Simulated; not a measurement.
Single-point calculation of AlGaAs₂

AlGaAs₂ (R3m, 8 atoms in the cell), set up with DFT, r2SCAN, plane waves, PAW.

The structure was built on a prototype by a generator; it need not be a known phase. The geometry comes from this level: r2SCAN.

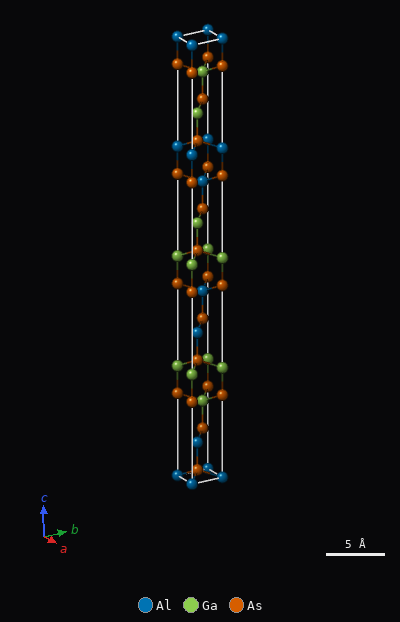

Fig. 1: The structure (ball-and-stick view of the cell 3 times as large as that of the calculation, set on its symmetry axes, seen slightly off an axis). An atom can appear more than once, as a periodic image.

The input
```yaml
crystal:
  lattice:
    - [2.0064827372, 1.1584433485, 13.0907613416]
    - [-2.0064827372, 1.1584433485, 13.0907613416]
    - [0.0, -2.3168866969, 13.0907613416]
  atoms:
    - { symbol: Al, position: [0.9999750682, -2.49318e-05, -2.49318e-05] }
    - { symbol: Al, position: [0.249839719, 0.249839719, 0.249839719] }
    - { symbol: Ga, position: [0.4999472904, 0.4999472904, 0.4999472904] }
    - { symbol: Ga, position: [0.7501257926, 0.7501257926, 0.7501257926] }
    - { symbol: As, position: [0.3125166953, 0.3125166953, 0.3125166953] }
    - { symbol: As, position: [0.5625376785, 0.5625376785, 0.5625376785] }
    - { symbol: As, position: [0.8125224084, 0.8125224084, 0.8125224084] }
    - { symbol: As, position: [0.0625353477, 0.0625353477, 0.0625353477] }
kpoints:
  mp_grid: { grid: [6, 6, 6] }
hamiltonian:
  xc: r2scan
scf:
  occupations: { method: fixed }
dielectric: {}
```

Run as:
```bash
dft run input.yaml --threads 4 --pin off --max-ram 6451MiB --backend cpu --events-out ev --progress --plain --runs-dir out
```

Log
```
Engine: dft, aarch64-unknown-linux-gnu
Pseudopotentials: kind: paw
Pseudopotential: Al, paw, valence charge 3, recommended cutoff 500 eV (meta_gga), Al.paw
Pseudopotential: Ga, paw, valence charge 13, recommended cutoff 500 eV (meta_gga), Ga.paw
Pseudopotential: As, paw, valence charge 15, recommended cutoff 500 eV (meta_gga), As.paw
Functional definition: r2SCAN
  parameter k0 = 0.174
  parameter k1 = 0.065
  parameter a1 = 4.9479
  exchange = r2scan_x(k0 = k0, k1 = k1, a1 = a1)
  correlation = r2scan_c
Error: memory limit exceeded: the `dfpt response` phase of `zone-centre response` needs 6.67 GiB against the run's memory maximum of 6.30 GiB; largest carriers: ion tables 2.53 GiB, response scratch 1.69 GiB, field vectors 0.65 GiB, unmodelled-tail allowance 0.36 GiB, scf state 0.28 GiB; this run sums exchange and correlation at basis.xc_grid: 4, the cube of that many points for each of the dense grid. On files that bring a core charge, response scratch and ion tables hold fields on all of them; on others response scratch grows little with them; f_xc linearisation point stands on all of them where there is room: a lower basis.xc_grid, in every deck of a series, takes less, down to 1, the dense grid itself (not on a resume, whose deck is fixed; beside a core charge retained responses take more at 1), and moves the response's figures (dielectric, § Limitations, phonons.method, § Limitations, and basis.xc_grid in the input reference give some figures); where the plan of --dry-run lists this phase it prices a typed number (where the key is left out runs that use forces, runs that use the stress, dielectric runs by a finite field, finite-displacement phonons, runs of phonons.displacement_patterns under a GGA or a meta-GGA, phonons by method: dfpt, dielectric runs by the response, runs on support functions, runs on PAW files under a meta-GGA or a hybrid on one, runs at kind: all_electron or under a hybrid on a GGA, runs under a text's formulas of a gradient, and runs on PAW files that evaluate rPW86 or Becke's exchange or LYP's correlation can take a finer level, which can go by the root key accuracy; a number is taken as typed); wavefunction blocks cannot be spilled: a `dielectric` calculation is not among those that spill (`scf`, `evaluate`, and `md` and `relax` at a fixed cell)
with nothing else changed it takes a maximum of at least 6.67 GiB, with nothing to spare, and 7.34 GiB leaves up to a tenth: --max-ram 7.34GiB where that set the maximum, else more of the term that did, and with no share typed, where 7.34 GiB is over 0.88 of the host's memory or its container's limit, a share of 0.88 or more that holds the maximum too (--max-ram-frac F), where one does; The budget is ten elevenths of this run's memory maximum, which was set by `override`, `--max-ram`. Only more of that lifts it, as far as the next of its terms, where there is one: `probe`, the memory found free on the host or within its container's limit (plus what this process already holds); `hard-limit-fraction`, `--max-ram-frac`'s share of the host's memory or its container's limit, at most the whole. Or run on fewer --threads (every phase holds memory for each worker), or reduce the deck (k-points, bands, cutoff, basis.xc_grid; a resume cannot: its deck is fixed); --dry-run prints the memory plan (there is none under scf.eigensolver.kind: dense, nor of a phonons: deck that is refused for the q-mesh of its integrals; under relax.cell it leaves out what runs after the relaxation; the manual's page Python interface lists what else it leaves out, under The engine at run.memory_plan())
```

Outcome

- outcome: refused by the program
- space group (tolerance 0.01 Å): R3m (160)
- hardware: 4 threads of Arm Neoverse V2, 24 GiB of memory available, shared host

Diagnosis

The program refused the input: “memory limit exceeded: the `dfpt response` phase of `zone-centre response` needs 6.67 GiB against the run's memory maximum of 6.30 GiB; largest carriers: ion tables 2.53 GiB, response scratch 1.69 GiB, field vectors 0.65 GiB, unmodelled-tail allowance 0.36 GiB, scf state 0.28 GiB; this run sums exchange and correlation at basis.xc_grid: 4, the cube of that many points for each of the dense grid …”

Time and hardware: the run behind this (8 atoms in its input) lasted 1.9 s of wall time on 4 threads of Arm Neoverse V2. The machine was shared, so the time is rough. The program was a development build.
